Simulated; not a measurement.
# Zr/GaN/NbN: predicting the conductance of a thicker barrier

**Method.** Plane waves with PAW datasets, PBE. Interfaces are relaxed in a short slab (with D3(BJ) where the barrier is layered), set between ideal electrode layers that go on as semi-infinite leads, and the zero-bias conductance G at 300 K comes from T(E) on a typed mesh. The error is the largest of the program's estimates from energy step, mesh, the leads' potential steps and neutrality; its separate bound for narrow resonances between the energies solved isn't counted and can be far larger. The lower electrode is Zr (hcp 0001), the upper NbN (rock salt 111) and the barrier GaN (wurtzite 0001), on a net of side 3.23 Å; d is the distance between the electrodes' last planes.

The runs shown:

```tsv
planes in the barrier	d (Å)	G (S/m²)	error (%)	lead step (meV)
4	7.64	4.27e13	99	68
8	12.88	3.05e12	68	69
```

**Question.** A further run has 12 planes, d = 18.11 Å. Fit G ∝ exp(−βd) to the rows shown and predict its conductance.

A: Through two points, β = ln(4.27e13 / 3.05e12) / (12.88 − 7.64) = 2.64 / 5.24 = 0.504 Å⁻¹. From the last point shown, G = 3.05e12 × exp(−0.504 × 5.23) = 2.18e11 S/m².

Check: The run gave 2.49e11 S/m², with an error estimate of 19 % and a lead step of 28 meV. The prediction is 0.876 times that, too low by 12 %. That lies within the runs' own error estimates, carried through the fit.

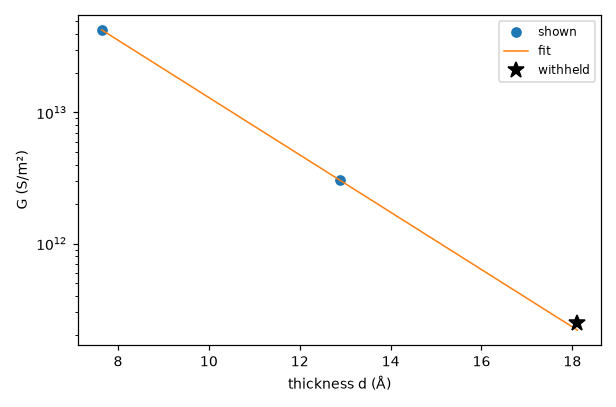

Fit and withheld run.

Caveats: The interfaces are ideal, one cell wide, strained to a common net and relaxed from one registry with their symmetry kept. PBE's gaps are too small, so true decay constants are likely larger where the Fermi level lies deep in a gap. No spin-orbit coupling, phonons, disorder or image charges enter. The rows shown are chosen by tests on error estimates (under 100 to 120 %), lead steps (under 150 meV, though the program warns over 25), intact interfaces and, for fits, a steady trend in the rows shown; the data set holds 414 series of this kind, and not all pass.

Wall times in the study that this comes from, which may hold more runs than are used here (PBE, cutoff 420 eV), all on 4 threads of Arm Neoverse V2, shared host:

| run | formula | atoms | k-mesh | wall time |
| --- | --- | --- | --- | --- |
| cell relaxation | Zr | 2 | 12×12×6 | 2.4 s |
| cell relaxation | NbN | 6 | 12×12×4 | 12 s |
| relaxation of atoms | Zr2NbGa2N3 | 16 | 8×8×1 | 44 s |
| SCF and transmission | Zr11Nb8Ga2N9 | 30 | 12×12×1 | 5.4 min |
| SCF and transmission | Zr11Nb8Ga4N11 | 34 | 12×12×1 | 6.5 min |
| SCF and transmission | Zr11Nb8Ga6N13 | 38 | 12×12×1 | 7.9 min |

[Logs are printed without paths, hosts, clocks, repeated set-up lines and the standing remarks that a program may print on its own settings, such as how far it seeks lower states.]
